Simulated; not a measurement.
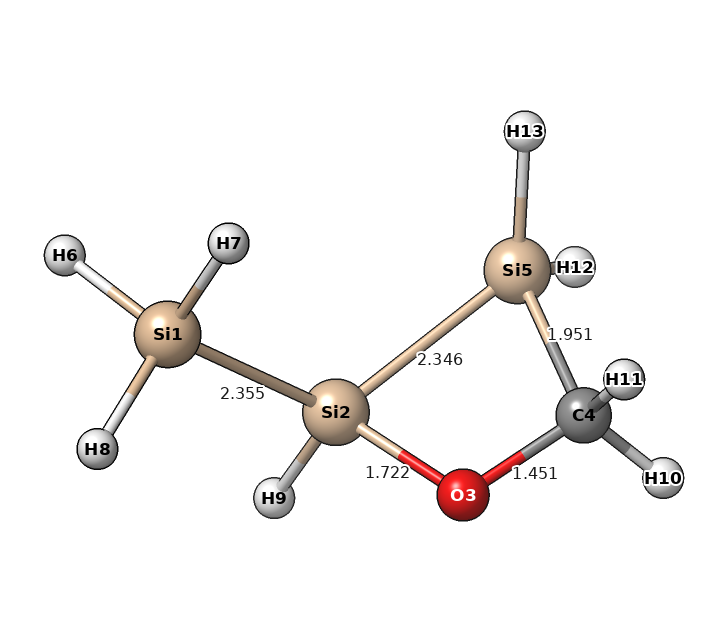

Bond lengths are marked in Å; every bond is drawn as one stick. Computed geometry: PBE-D4/def2-SVP optimisation. No frequency run is at hand to confirm it as a minimum.

Assign a bond order to each marked bond.

Si1–Si2 single; Si2–O3 single; Si2–Si5 single; O3–C4 single; C4–Si5 single.

Write the SMILES.

[SiH3][Si@@H]1OC[SiH2]1

Time and hardware: a run of the calculation behind this (13 atoms in its input) needed 22 s on 4 threads of Arm Neoverse V1. The host was shared with other jobs. The program was a development build.
